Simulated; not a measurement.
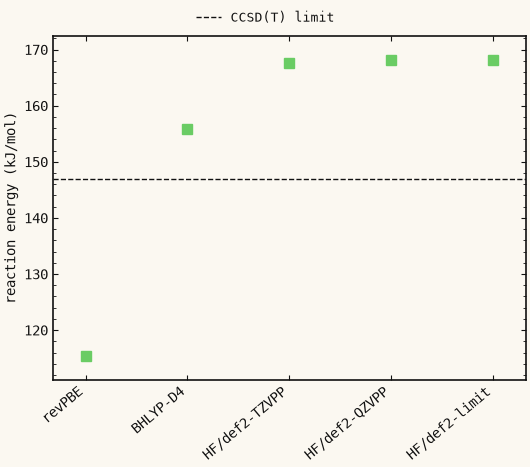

Electronic reaction energy of CH₅BrOSi (CO[SiH2]Br) → CH₃BrOSi (CO[Si]Br) [singlet] + H₂ ([H][H]) (SMILES in brackets) at several levels (functionals in def2-TZVPP unless a basis is named), isolated molecules at PBE0-D4 triple-zeta geometries, minima by their frequencies, no zero-point or thermal terms. The line is frozen-core CCSD(T) at the basis limit (MP2 extrapolated from triple and quadruple zeta, plus CCSD(T) less MP2 in a smaller set). No dispersion term is added to revPBE.

Q: What range do the values span, the line included?

A: From 115.3 kJ/mol (revPBE) to 168.2 kJ/mol (HF/def2-limit).

Q: Give the values.

A:
| level | kJ/mol | less CCSD(T) limit |
| --- | --- | --- |
| revPBE | 115.3 | −31.6 |
| BHLYP-D4 | 155.9 | 9.0 |
| HF/def2-TZVPP | 167.6 | 20.7 |
| HF/def2-QZVPP | 168.1 | 21.2 |
| HF/def2-limit | 168.2 | 21.3 |
| CCSD(T) limit | 146.9 | 0.0 |

Caveats: no scalar relativity up to krypton; outer-core shells are correlated without core-valence functions, which makes the correlated values less sure; one conformer of each flexible molecule.
